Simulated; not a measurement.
**AlO (SMILES [O]=[Al]) at UHF/6-31G**

Aim: the vertical doublet–quartet gap of AlO at UHF/6-31G, from 2 runs. 

Program for the calculation: unnamed code.

### Step 1. The molecule

The species is AlO (2 atoms), typed as a doublet with charge 0. SMILES: `[O]=[Al]`. The shape is that of a PBE0-D4/def2-TZVP optimisation.

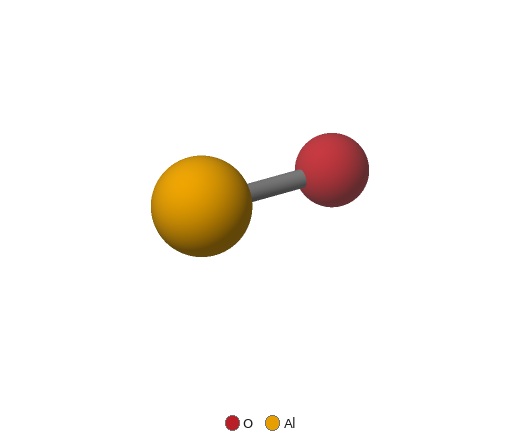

The structure, seen from a chosen angle (oxygen red, aluminium amber).

### Step 2. A single-point energy at UHF/6-31G

The input, in.yaml:

```yaml
crystal:
  periodic: [false, false, false]
  atoms:
    - {symbol: O, position_ang: [0.000000, -0.000000, -0.024920]}
    - {symbol: Al, position_ang: [-0.000000, 0.000000, 1.594970]}
basis:
  gaussian:
    orbitals: 6-31G
magnetization:
  spin_polarized: true
  initial_magnetization: 1
hamiltonian:
  xc: hf
accuracy: high
```

Command:

```console
dft run in.yaml --threads 1 --pin off --max-ram 3480MiB --events-out events.jsonl --progress --plain --runs-dir runs
```

The program printed:

```text
Warning: RAYON_NUM_THREADS=1 ignored (pool sized by the plan → 1); use --threads N
Functional definition: HF
  name "HF"
  exchange = exact_x
  correlation = 0
414 factors; integrals over basis functions are off by at most 2.8e-9 eV
mean field evaluation 1: about -8610.4126 eV, gradient 3.5e1 eV
mean field evaluation 2: about -8610.4633 eV, gradient 3.5e1 eV
mean field evaluation 4: about -8616.8068 eV, gradient 2.8e0 eV
mean field evaluation 8: about -8617.0083 eV, gradient 1.1e0 eV
mean field evaluation 16: about -8617.4037 eV, gradient 7.6e-6 eV
mean field evaluation 32: about -8617.5707 eV, gradient 2.9e-1 eV
mean field evaluation 64: about -8617.4429 eV, gradient 1.1e0 eV
mean field evaluation 96: about -8616.0635 eV, gradient 7.8e0 eV
mean field evaluation 128: about -8617.5557 eV, gradient 4.6e-1 eV
mean field evaluation 160: about -8616.9578 eV, gradient 1.9e0 eV
mean field evaluation 192: about -8617.5302 eV, gradient 1.7e-2 eV
mean field evaluation 224: about -8617.5528 eV, gradient 3.0e-1 eV
mean field evaluation 256: about -8614.5320 eV, gradient 3.7e0 eV
mean field evaluation 288: about -8611.3115 eV, gradient 4.7e0 eV
mean field evaluation 320: about -8616.1812 eV, gradient 8.4e0 eV
mean field -8617.57908353 eV, -316.6901901146 hartree, gradient 4.7e-8 eV, S^2 0.904004; 6 other end points of the search recorded, 0 dependent functions left out
reference -8617.57908353 eV, -316.6901901146 hartree; 11, 10 occupied and 11, 12 virtual orbitals, 414 factors
Total energy: -8617.57908353 eV, -316.6901901146 hartree
```

It took 0.67 s on 1 thread of Intel Xeon Platinum 8488C (Sapphire Rapids), shared host.

### Step 3. The quartet

The input, run.yaml:

```yaml
crystal:
  periodic: [false, false, false]
  atoms:
    - {symbol: O, position_ang: [0.000000, -0.000000, -0.024920]}
    - {symbol: Al, position_ang: [-0.000000, 0.000000, 1.594970]}
basis:
  gaussian:
    orbitals: 6-31G
magnetization:
  spin_polarized: true
  initial_magnetization: 3
hamiltonian:
  xc: hf
accuracy: high
```

Command:

```console
dft run run.yaml --threads 1 --pin off --max-ram 3480MiB --events-out events.jsonl --progress --plain --runs-dir runs
```

The program printed, cut to the lines that bear on the results:

```text
Warning: RAYON_NUM_THREADS=1 ignored (pool sized by the plan → 1); use --threads N
Functional definition: HF
  name "HF"
[...]
414 factors; integrals over basis functions are off by at most 2.8e-9 eV
[...]
mean field -8615.30054679 eV, -316.6064554341 hartree, gradient 2.9e-8 eV, S^2 3.753558; 3 other end points of the search recorded, 0 dependent functions left out
reference -8615.30054679 eV, -316.6064554341 hartree; 12, 9 occupied and 10, 13 virtual orbitals, 414 factors
Total energy: -8615.30054679 eV, -316.6064554341 hartree
```

It took 0.45 s on 1 thread of Intel Xeon Platinum 8488C (Sapphire Rapids), shared host.

### Step 4. Results

At UHF/6-31G:

```
                                        quantity          value
                           doublet: total energy  -316.69019 Eh
                                   doublet: ⟨S²⟩          0.904
                           quartet: total energy  -316.60646 Eh
                                   quartet: ⟨S²⟩          3.754
vertical energy of the quartet above the doublet       2.279 eV
```

**Reading.** At this shape the quartet lies 2.28 eV (53 kcal/mol) above the doublet. ⟨S²⟩ (doublet) is 0.90 where a pure doublet has 0.75: the reference is spin-contaminated.
